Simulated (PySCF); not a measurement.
**InBr: density, localisation and related maps**

```xyz
2

In    0.0000    0.0000   -1.0546
Br    0.0000    0.0000    1.5354
```

Core potentials replace the inner electrons of In.

These are results of PBE0/cc-pVDZ(-PP), non-relativistic Hamiltonian with scalar-relativistic core potentials where named, at a bond length of 2.590 Å (PySCF 2.14.0), not measurements.

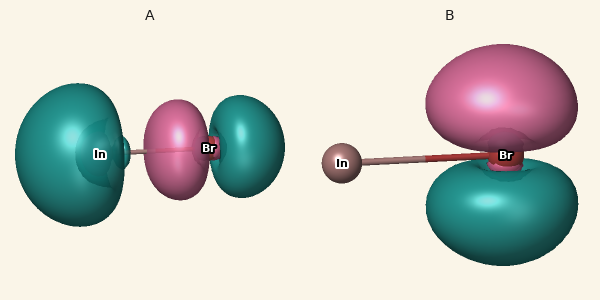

Figure 1. Two frontier orbitals, each drawn at the value that holds 80 % of its norm (teal and pink are the two phases), in no order; of a degenerate pair one member is drawn.

**Name the orbitals and rank them from lowest to highest energy.**

Orbital B: π, occupied, −7.63 eV; mainly on Br (95 %).
Orbital A: σ, occupied, −7.07 eV; shared between the atoms (In 55 %, Br 45 %).

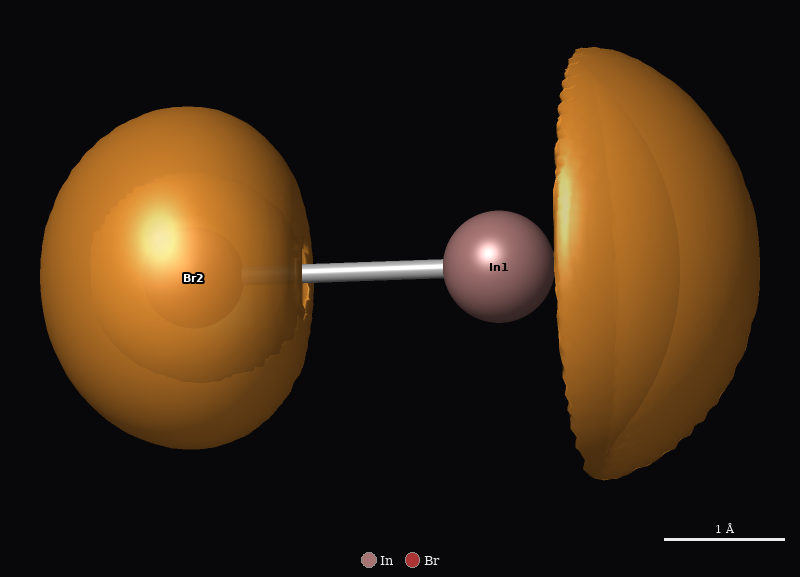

Figure 2. Isosurface of the ELF at 0.75 (orange), seen from one side. Only the valence region is drawn (cores and ρ < 0.01 e/Å³ removed).

**Where are the electrons localised?**

At this value the surface marks out one lobe on In, pointing away from the bonds (lone pairs) and one region wrapped around Br (its valence shell).


In–Br (2.59 Å): the ELF peaks at about 0.75 in the valence shell of Br, 1.0 Å from its nucleus, and drops to about 0.15 between the two atoms.

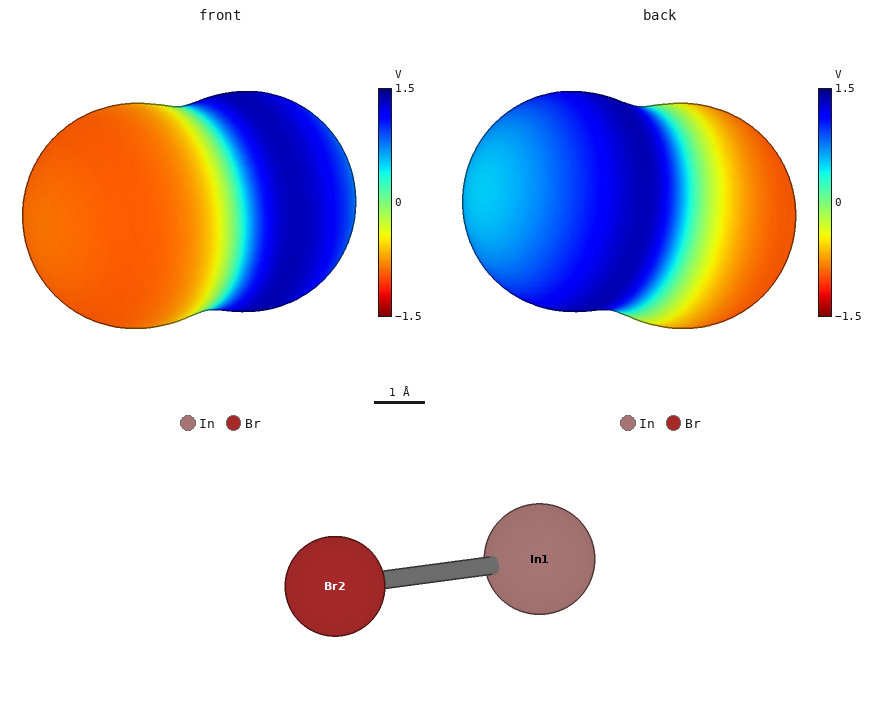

Figure 3. The molecular electrostatic potential painted on the density surface at 0.001 e/bohr³, seen from the front and from behind; the colour scale runs from red (negative) to blue (positive). The bare structure is drawn below in the same view.

**Where is the surface potential most negative and most positive?**

The most negative region (about −0.9 V, or −21 kcal/mol for a unit charge) lies over Br2, the most positive (about +1.4 V, or +32 kcal/mol for a unit charge) over In1.

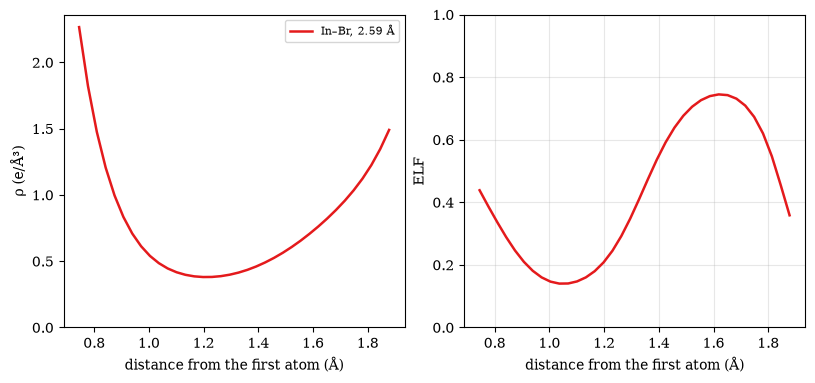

Figure 4. Electron density and ELF along straight lines between neighbouring atoms. The curves leave out the atomic cores.

**What can be read from the curves?**

In–Br (2.59 Å): ρ is about 0.4 e/Å³ halfway; the ELF peaks at about 0.75 in the valence shell of Br, 1.0 Å from its nucleus, and drops to about 0.15 between the two atoms.
